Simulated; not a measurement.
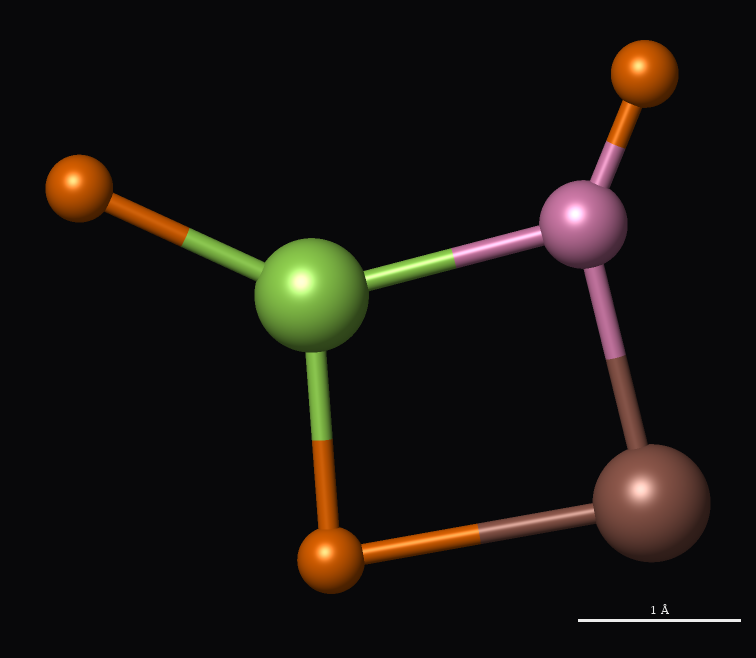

A ball-and-stick model of a molecule. Every bond is drawn as one stick, whatever its order. Colours: lithium brown, nitrogen pink, aluminium green, hydrogen orange.

**Give the formula.**

AlH₃LiN, 6 atoms: 1 aluminium, 3 hydrogen, 1 lithium and 1 nitrogen.

**Which point group does it belong to?**

Cs.

**How many bonds of each kind are drawn?**

2 Al–H, 1 Li–N, 1 Al–N, 1 Li–H, 1 N–H. Sticks follow a distance rule.

More results for the same structure follow; atom numbers are the same in all pictures, views and colours differ. Computed geometry: PBE0-D4/def2-TZVP optimisation. No frequency run is at hand to confirm it as a minimum.

## Electronic properties

No frequency run is at hand to confirm it as a minimum. Properties computed with RKS PBE0-D4/def2-TZVPP.

**Estimate the LUMO energy (Kohn–Sham orbital).**

−0.71 eV.

**Estimate the HOMO energy (Kohn–Sham orbital).**

−6.13 eV.

## Dipole moment

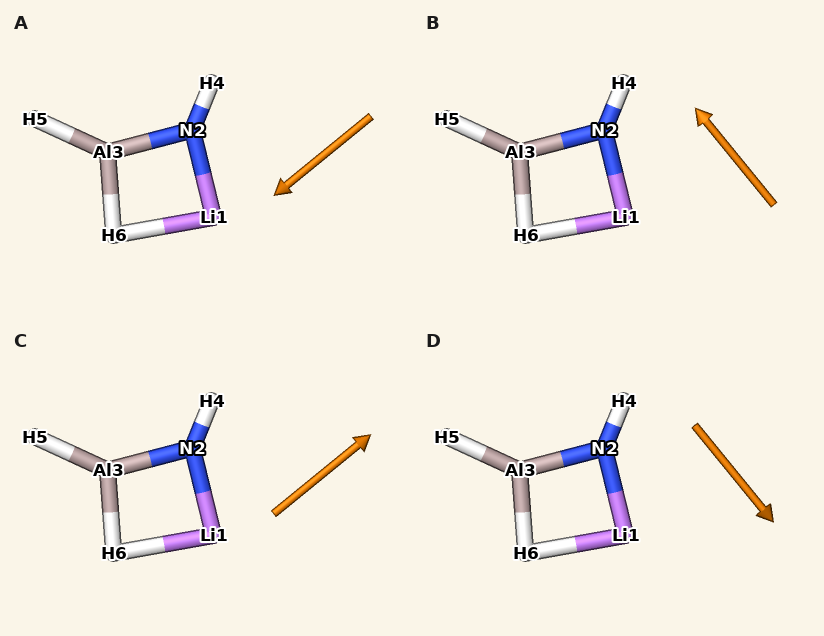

The same molecule four times, each with an arrow. No frequency run is at hand to confirm it as a minimum. Properties computed with RKS PBE0-D4/def2-TZVP.

**Which arrow points along the dipole moment, from the negative to the positive end?**

D. The dipole moment is 3.62 D; it points from the side of H5 to the side of Li1 (the outermost atoms at the two ends).

## Charges

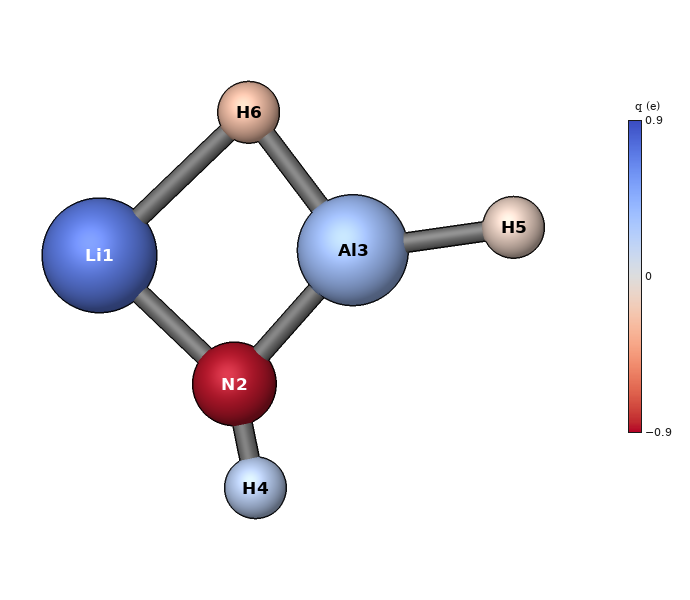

Atoms are coloured by their Mulliken charges. No frequency run is at hand to confirm it as a minimum. Method: RKS PBE0-D4/def2-TZVP.

Give the Mulliken charges atom by atom.

| atom | value (e) |
| --- | --- |
| Li1 | 0.69 |
| N2 | −0.87 |
| Al3 | 0.34 |
| H4 | 0.20 |
| H5 | −0.12 |
| H6 | −0.24 |

Mulliken values depend strongly on the basis set and can even reverse the polarity of a bond.

Wall time of the runs with 6 atoms in the input: PBE0-D4/def2-TZVPP, 1.3 s; PBE0-D4/def2-TZVP, 9 s. They ran on 2 threads of Arm Neoverse V2. Launch command: `dft run in.yaml --threads 2 --pin off --events-out ev --progress --plain --max-ram 4352MiB`. The times give a sense of scale, and aren't a controlled comparison. The hosts were shared, so the times are rough. The program was a development build.
